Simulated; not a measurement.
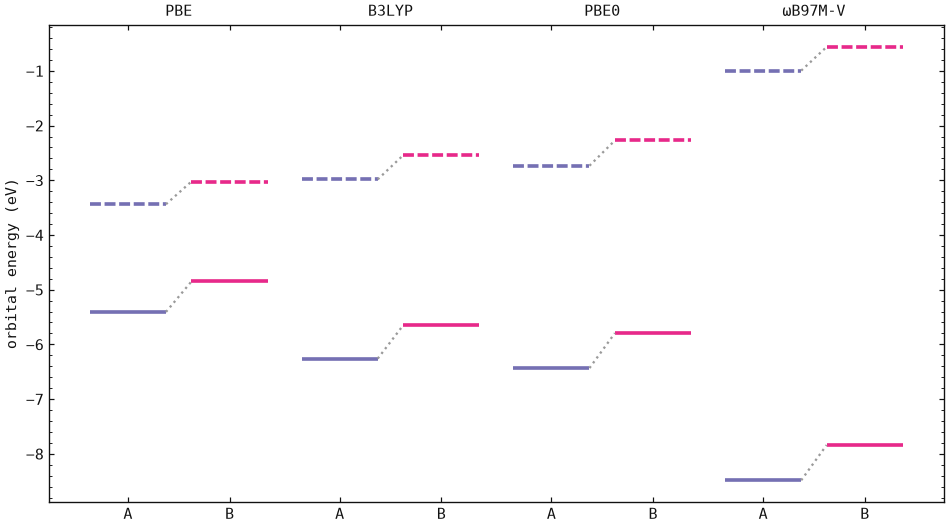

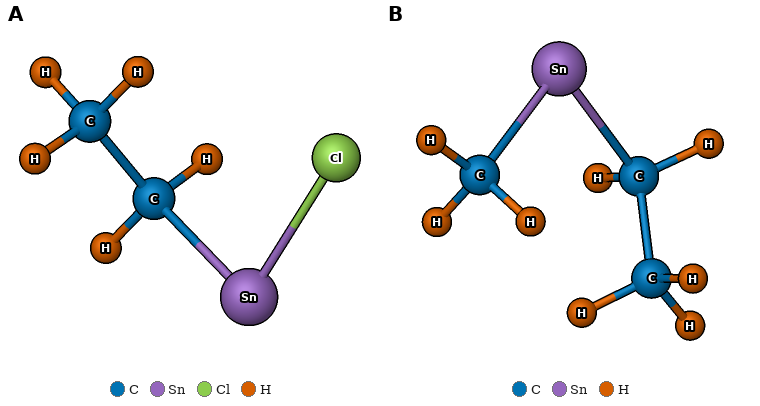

One change: A, C₂H₅ClSn (SMILES C[CH2][Sn][Cl]), becomes B, C₃H₈Sn (SMILES C[CH2][Sn][CH3]). Cl on Sn is replaced by CH₃. HOMO (solid) and LUMO (dashed) computed in def2-TZVPP at PBE0-D4/def2-TZVP geometries, both minima by their frequencies, gas phase.

What does the change do to HOMO and LUMO?

PBE: the HOMO rises by 0.56 eV, the LUMO rises by 0.41 eV, and the separation goes from 1.97 to 1.83 eV. B3LYP: the HOMO rises by 0.61 eV, the LUMO rises by 0.44 eV, and the separation goes from 3.28 to 3.11 eV. PBE0: the HOMO rises by 0.64 eV, the LUMO rises by 0.46 eV, and the separation goes from 3.70 to 3.52 eV. ωB97M-V: the HOMO rises by 0.64 eV, the LUMO rises by 0.43 eV, and the separation goes from 7.49 to 7.28 eV.

Do the functionals agree on the effect?

They agree on the direction for both levels; the HOMO shift lies between 0.56 and 0.64 eV and the LUMO shift between 0.41 and 0.46 eV, while the separations themselves differ by up to 5.5 eV between functionals.

Known limits of this run: core potentials past krypton; spin-orbit coupling is left out, and with Sn it can shift these values; one conformer of each flexible molecule.
